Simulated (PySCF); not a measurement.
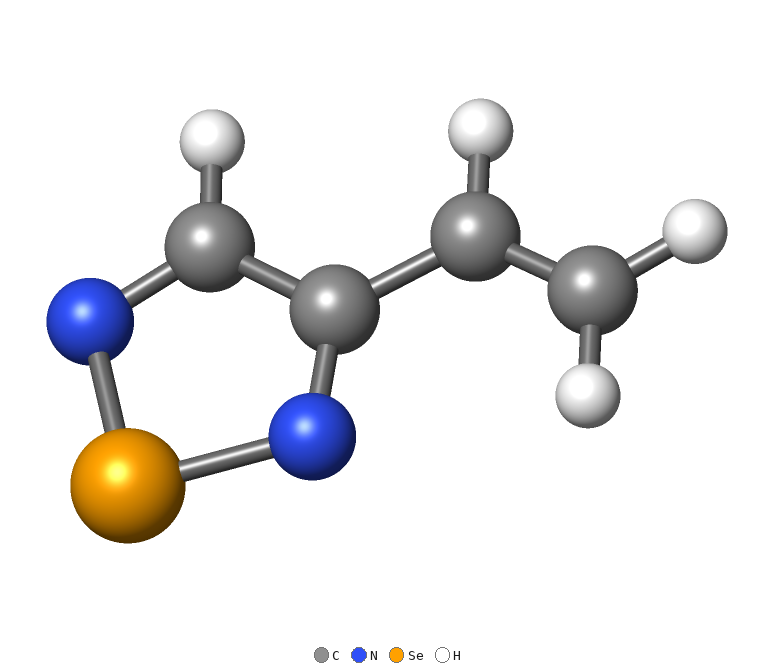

Simulated data, not a measurement (program: PySCF).

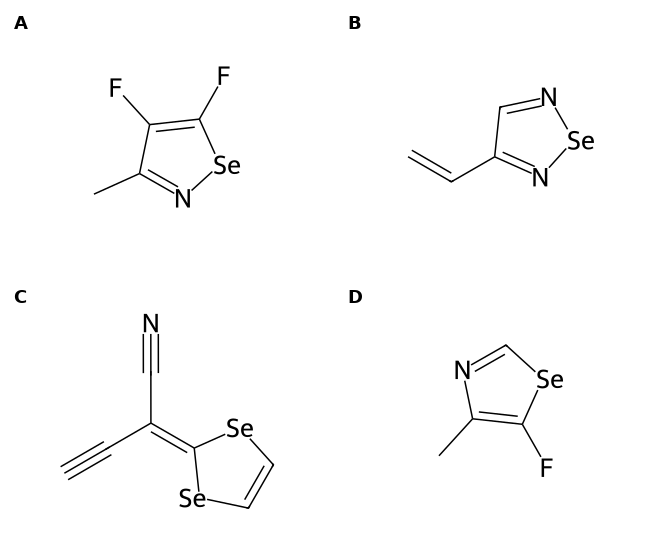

The first picture shows one of the molecules drawn in the second. Which?

Answer. B, `C=Cc1cn[se]n1`.

Time and hardware: 4 timed runs behind this (inputs of 11 to 13 atoms) needed 61 s to 2.7 min of wall time each, on one thread (processor not recorded).
